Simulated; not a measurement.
**Run report: Pt4CS8O, single-point calculation (part 1 of 2)**

- system: Pt4CS8O (slab, 14 atoms in the cell)
- method: DFT PBE+D3(BJ), scalar-relativistic, plane waves, PAW, PAW set soft_1, no spin polarisation

Figures and captions count atoms from 1; the log counts them from 0 in places.

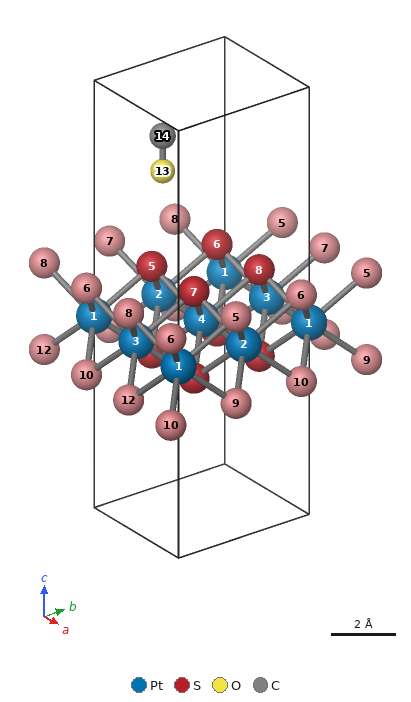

Fig. 1: The input geometry (ball-and-stick view of the cell of the calculation, with the vacuum cut short, seen slightly off an axis; neighbours outside the cell are drawn fainter; atoms are numbered from 1 in the order of the input). An atom can appear more than once, as a periodic image. Near neighbours in the periodic cell (some may lie outside the picture): Pt has 6 S at 2.43 Å; S has 3 Pt at 2.43 Å; O has 1 C at 1.15 Å; C has 1 O at 1.15 Å.

**Input**
```yaml
crystal:
  lattice:
    - [6.8569262214, -1.0e-10, 0.0]
    - [-3.4284631106, 5.9382722996, 0.0]
    - [0.0, 0.0, 21.5845040338]
  atoms:
    - { symbol: Pt, position: [0.0, 0.0, 0.2509787581] }
    - { symbol: Pt, position: [0.0, 0.5, 0.2509787581] }
    - { symbol: Pt, position: [0.5, 0.0, 0.2509787581] }
    - { symbol: Pt, position: [0.5, 0.5, 0.2509787581] }
    - { symbol: S, position: [0.1666666667, 0.3333333333, 0.3166393827] }
    - { symbol: S, position: [0.1666666667, 0.8333333333, 0.3166393827] }
    - { symbol: S, position: [0.6666666667, 0.3333333333, 0.3166393827] }
    - { symbol: S, position: [0.6666666667, 0.8333333333, 0.3166393827] }
    - { symbol: S, position: [0.1666666667, 0.3333333333, 0.1853181335] }
    - { symbol: S, position: [0.1666666667, 0.8333333333, 0.1853181335] }
    - { symbol: S, position: [0.6666666667, 0.3333333333, 0.1853181335] }
    - { symbol: S, position: [0.6666666667, 0.8333333333, 0.1853181335] }
    - { symbol: O, position: [0.1666666667, 0.4166666667, 0.4556279829] }
    - { symbol: C, position: [0.1666666667, 0.4166666667, 0.5089069462] }
basis:
  ecutwfc: 420
kpoints:
  mp_grid: { grid: [6, 6, 1] }
hamiltonian:
  xc: pbe
  pseudopotentials: { kind: paw, paw: { folder: soft_1 } }
  dispersion: d3bj
scf:
  occupations: { method: gaussian, width: 0.1 }
output:
  forces: true
  eigenvalues: true
  write_density: true
  write_potential: true
  elf: true
  volumetric_format: npy
efield:
  axis: 3
  dipole_correction: true
  ramp_width: 0.04
```

Hardware: 1 thread of Intel Xeon (Sapphire Rapids), 32 GiB of memory available, shared host.

Run as:
```bash
dft run input.yaml --threads 1 --pin off --max-ram 3072MiB --backend cpu --events-out ev --progress --plain --runs-dir out
```

**Output**
```
Engine: dft, x86_64-unknown-linux-gnu
Pseudopotentials: kind: paw
Pseudopotential: Pt, paw, valence charge 18, recommended cutoff 420 eV (normal), [file]
Pseudopotential: S, paw, valence charge 6, recommended cutoff 420 eV (normal), [file]
Pseudopotential: O, paw, valence charge 6, recommended cutoff 420 eV (normal), [file]
Pseudopotential: C, paw, valence charge 4, recommended cutoff 420 eV (normal), [file]
Functional definition: PBE
  parameter kappa = 0.804
  parameter beta = 0.06672455060314922
  exchange = pbe_x(kappa = kappa, mu = beta*pi^2/3)
  correlation = pbe_c(beta = beta)
Crystal: 14 atoms, lattice volume = 878.884 Å³
Basis set: ecut = 420 eV, 17221 PW (Γ), exchange–correlation on 96×96×300 points (8 copies of the dense FFT grid, shifted against one another)
Bands: 79, of which v1, the nominal top of the filled ones, is band 65 counted from 1 (64 counted from 0)
Symmetry: 1 space group operations
Space group: P1 (ITA 1), of the structure as read, at distance tolerance 9.6e-5 Å
k-points: 20 of 36 (time reversal used)
Non-local potential: Pt, projectors of the file, l = 0: 3, l = 1: 2, l = 2: 2, l = 3: 1
Non-local potential: S, projectors of the file, l = 0: 2, l = 1: 2, l = 2: 1
Non-local potential: O, projectors of the file, l = 0: 2, l = 1: 2, l = 2: 1
Non-local potential: C, projectors of the file, l = 0: 2, l = 1: 2, l = 2: 1
PAW form: soft (Blöchl's): semilocal exchange-correlation on the pseudo side does not see the compensation charge
PAW one-centre angular grid: Pt, 590 points (default); XC on 64 Gauss nodes
PAW one-centre angular grid: S, 110 points (default); XC on 64 Gauss nodes
PAW one-centre angular grid: O, 110 points (default); XC on 64 Gauss nodes
PAW one-centre angular grid: C, 110 points (default); XC on 64 Gauss nodes
Initial wavefunctions: pseudopotential atomic-orbital guess
Functional: x = pbe(κ = 0.804, μ = 0.2195149727645171), c = pbe(β = 0.06672455060314922)
SCF iter   1: F=—  HF=-58137.506675 eV  |F-HF|=—  |Δ(HF+E_count)|=         —  Δρ=5.04e-2  dr2=2.76e1  ethr=3.10e-3  p=0.000 e·Å  D=6.21e-7 V/Å  ΔV_dip=-0.00 eV  dr2_dipole=2.09e-3  V_vac-E_F(+/−)=4.70/4.70 eV  ⟨swp⟩=9.1  Hψ=7721  notcnv=0
efield: sawtooth ramp at fractional position 0.8271 (placed from the atoms, in the widest stretch of the axis that holds none; the zero of the levels goes with the place), width 0.0400; the density the first Hamiltonian is built on has a dipole p = 0.000 e·Å; the dipole correction subtracts the counter field D = 6.21e-7 V/Å, which shifts the + side's vacuum level by -0.00 eV against the − side's; the planar-averaged density in the ramp window peaks in size at 4.4e-6 e/Å³
preconditioner: auto → LDOS  [metal: Δε(μ)=0.032 eV  Ē_g=7.866 eV  σ=0.100 eV  W_gap=0.18  n_scr=108 (ndim 8)  ℏωp=12.3 eV  f_vac=0.656  D(μ)=9.41/eV (n_scr^D=50)  β→1.0]
SCF iter   2: F=—  HF=-58135.396536 eV  |F-HF|=—  |Δ(HF+E_count)|=    2.11e0  Δρ=3.88e-2  dr2=1.26e1  ethr=3.10e-3  p=0.171 e·Å  D=3.51e-2 V/Å  ΔV_dip=-0.76 eV  dr2_dipole=1.08e-1  V_vac-E_F(+/−)=4.19/4.95 eV  ⟨swp⟩=3.0  Hψ=4660  notcnv=0  defer=120
SCF iter   3: F=—  HF=-58134.238700 eV  |F-HF|=—  |Δ(HF+E_count)|=    1.16e0  Δρ=2.71e-2  dr2=6.76e0  ethr=3.10e-3  p=-0.264 e·Å  D=-5.44e-2 V/Å  ΔV_dip=1.18 eV  dr2_dipole=7.45e-2  V_vac-E_F(+/−)=6.24/5.07 eV  ⟨swp⟩=3.0  Hψ=3767  notcnv=0  defer=120
SCF iter   4: F=—  HF=-58132.851286 eV  |F-HF|=—  |Δ(HF+E_count)|=    1.39e0  Δρ=9.82e-3  dr2=9.37e-1  ethr=3.10e-3  p=-0.114 e·Å  D=-2.36e-2 V/Å  ΔV_dip=0.51 eV  dr2_dipole=1.14e-2  V_vac-E_F(+/−)=5.65/5.14 eV  ⟨swp⟩=2.5  Hψ=2774  notcnv=0  defer=100
SCF iter   5: F=—  HF=-58132.654902 eV  |F-HF|=—  |Δ(HF+E_count)|=   1.96e-1  Δρ=2.38e-3  dr2=5.90e-2  ethr=7.21e-4  p=-0.036 e·Å  D=-7.35e-3 V/Å  ΔV_dip=0.16 eV  dr2_dipole=6.46e-4  V_vac-E_F(+/−)=5.31/5.15 eV  ⟨swp⟩=2.0  Hψ=2728  notcnv=0  defer=100
SCF iter   6: F=—  HF=-58132.644830 eV  |F-HF|=—  |Δ(HF+E_count)|=   1.01e-2  Δρ=1.95e-4  dr2=2.88e-4  ethr=4.54e-5  p=-0.012 e·Å  D=-2.43e-3 V/Å  ΔV_dip=0.05 eV  dr2_dipole=1.44e-7  V_vac-E_F(+/−)=5.22/5.17 eV  ⟨swp⟩=2.0  Hψ=2508  notcnv=0  defer=100
SCF iter   7: F=—  HF=-58132.645143 eV  |F-HF|=—  |Δ(HF+E_count)|=   3.13e-4  Δρ=6.03e-5  dr2=2.66e-5  ethr=2.21e-7  p=-0.012 e·Å  D=-2.42e-3 V/Å  ΔV_dip=0.05 eV  dr2_dipole=2.04e-7  V_vac-E_F(+/−)=5.23/5.18 eV  ⟨swp⟩=2.5  Hψ=2610  notcnv=0  defer=100
SCF iter   8: F=—  HF=-58132.644812 eV  |F-HF|=—  |Δ(HF+E_count)|=   3.30e-4  Δρ=1.18e-5  dr2=2.45e-6  ethr=2.04e-8  p=-0.011 e·Å  D=-2.31e-3 V/Å  ΔV_dip=0.05 eV  dr2_dipole=2.86e-9  V_vac-E_F(+/−)=5.23/5.18 eV  ⟨swp⟩=2.0  Hψ=2478  notcnv=0  defer=100
SCF iter   9: F=—  HF=-58132.644814 eV  |F-HF|=—  |Δ(HF+E_count)|=   1.56e-6  Δρ=4.98e-6  dr2=3.47e-7  ethr=1.89e-9  p=-0.011 e·Å  D=-2.30e-3 V/Å  ΔV_dip=0.05 eV  dr2_dipole=1.01e-10  V_vac-E_F(+/−)=5.23/5.18 eV  ⟨swp⟩=2.6  Hψ=2847  notcnv=0  defer=100
SCF iter  10: F=-58132.644814 eV  HF=-58132.644814 eV  |F-HF|=3.60e-8  |Δ(HF+E_count)|=   1.80e-7  Δρ=1.78e-6  dr2=3.56e-8  ethr=7.69e-11  p=-0.011 e·Å  D=-2.30e-3 V/Å  ΔV_dip=0.05 eV  dr2_dipole=1.06e-10  V_vac-E_F(+/−)=5.23/5.18 eV  ⟨swp⟩=33.6  Hψ=15014  notcnv=0
SCF 1 converged in 10 iterations: F = -58132.644814 eV  dr2 = 3.56e-8
  greatest PAW one-centre occupation: 1.000 electrons in one spin orbital (limit 2), on the Pt atom at site 0 (counted from 0), in its partial waves of l = 0
```

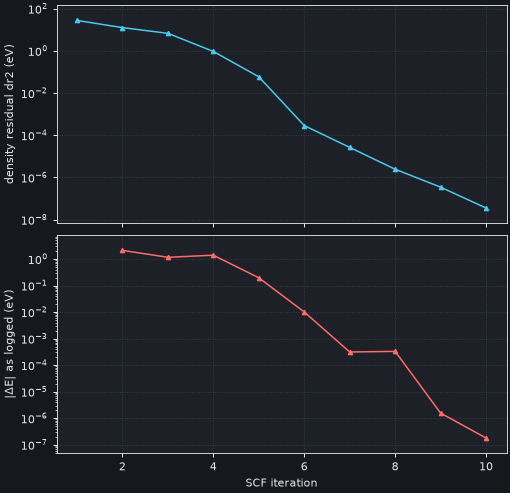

Fig. 2: Convergence of the self-consistent field: density residual dr2 and size of the energy change against the SCF iteration. The residual falls at every step.

```
WARN: The output density's exchange-correlation potential varies sharply where the density is thin. Do not read a vacuum level from v_tot or v_xc, or from such a field of the output density. On a cell that repeats whose density bears no net charge and no dipole along the vacuum's axis use v_es (v_loc + v_h of the components); under efield.dipole_correction with no amplitude use v_es + v_field, which holds any external_charges[].barrier, or the levels of the report's work_function block, which leave it out; under a non-zero efield.amplitude the vacuum is tilted and has no level; on a cell that repeats and bears such a dipole with no correction it is tilted too, and efield.dipole_correction with no amplitude gives each side of its ramp a level where efield: is served; in a cell that repeats whose density bears a net charge (total_charge, or a fill off its count) it is curved and has none; of a slab under crystal.periodic whose density bears no net charge use v_es, which has a level on each side, short of where the two are joined; of another it falls or rises all the way out and has none; of a slab beside external_charges read slab_vacuum_level instead, which it has where they leave it neutral. The grid or the basis barely resolves most such structure, and the values can differ between equally converged runs; as a rule a tighter scf.convergence.dr2_threshold does not remove it. Where the density itself ripples (under the LDA too) a higher basis.ecutwfc lessens it. The files hold the spikes' plane waves up to the density's cutoff. Files: v_tot_of_output_density and the like, and their columns of v_z.tsv (output.write_potential); v_xc_of_output_density and the like, and their columns of v_comp_z.tsv (output.write_potential_components). Measured: with its Gaussian average of σ = 0.25 Å subtracted twice, the exchange-correlation potential is over 0.1 eV at 2582 of the grid points where the equally averaged density (valence and model cores) is under 1e-3 e/Å³, and 0.557 eV at the most among them, at an averaged density of 9.3e-4 e/Å³. The input density's (outcome.potential() and, of a run that writes arrays, v_tot and v_xc) is over 0.1 eV, so measured, at 2589 points of its own thin density, 0.558 eV at the most. See output.write_potential in the manual, Limitations
SCF converged after 10 iterations
Free energy (F): -58132.644814 eV
Harris-Foulkes:  -58132.644814 eV  (|F-HF|=3.60e-8)
Internal energy: -58132.615468 eV  (E = F + TS)
E sigma→0 (E₀):  -58132.630141 eV
Entropy (-TS):   -0.029346 eV (-2.096 meV/atom)
Fermi energy:    -0.825328 eV
Dipole field:    D = -0.002293 V/Å  (p = -0.011138 e·Å, saw-weighted, corrected)
Work function:   Φ+ = 5.2310 eV   Φ− = 5.1815 eV
Levels:          The Fermi level and band energies are counted from a zero that moves with the ramp; work functions are not
--- Per-component energies (eV) ---
  E_band       = -2784.728858
  E_kinetic    = 3459.625989
  E_local      = -91073.426316  (includes V_loc(G=0)·N_el)
  E_nonlocal   = 1171.718732
  E_hartree    = 43465.869908
  E_xc         = -1744.397266
  E_vxc        = -1876.624675  (∫ρ·V_xc dr)
  E_paw        = -43065.038564  (= ΣΔE_a)
  E_vpaw       = -1397.289793  (= ΣTr[D̂ρ^β])
  E_aug_tail   = 0.005285  (compensation charges beyond the density's cutoff)
  E_efield     = 0.000013  (sawtooth field / dipole correction)
  E_vefield    = -0.506732  (∫n·V_field dr)
  E_ewald      = 29656.549788
  E_disp       = -3.523036  (pairwise vdW)
  E_smearing   = -0.029346  (= −TS)
  E_closure    = -0.000000  (closes the sum)
  Σ components = -58132.644814   (vs F -58132.644814, Δ=0.00e0)
--- Forces (eV/Å), atoms counted from 1 ---
  atom   1  Pt     0.00743925     0.03341068     0.00735513
  atom   2  Pt     0.00740827    -0.00914939     0.00623492
  atom   3  Pt    -0.00364447     0.00450701    -0.00530783
  atom   4  Pt    -0.01328570    -0.02039836     0.00342538
  atom   5  S      0.03454655    -0.06658621    -0.24601468
  atom   6  S     -0.00712235     0.01265193    -0.00710738
  atom   7  S     -0.00539115    -0.00270946    -0.00598050
  atom   8  S      0.00433288     0.00648849    -0.00276072
  atom   9  S      0.00134055    -0.00174329     0.03799721
  atom  10  S      0.00729525     0.00387924     0.01237723
  atom  11  S     -0.00005949    -0.00761889     0.01737964
  atom  12  S     -0.00705566     0.00373904     0.00748926
  atom  13  O     -0.02924521     0.04903101     1.69895545
  atom  14  C      0.00344301    -0.00550413    -1.52406163
  max |Σ_I F_I| component: 1.85e-5 eV/Å
--- Band table (eV; the first three rows and the last of 20) ---
```

The PBE+D3(BJ) single point behind this (14 atoms in its input) needed 2.2 min of wall time on one thread of Intel Xeon Platinum 8488C (Sapphire Rapids). The machine was shared with other jobs. The program was a development build.
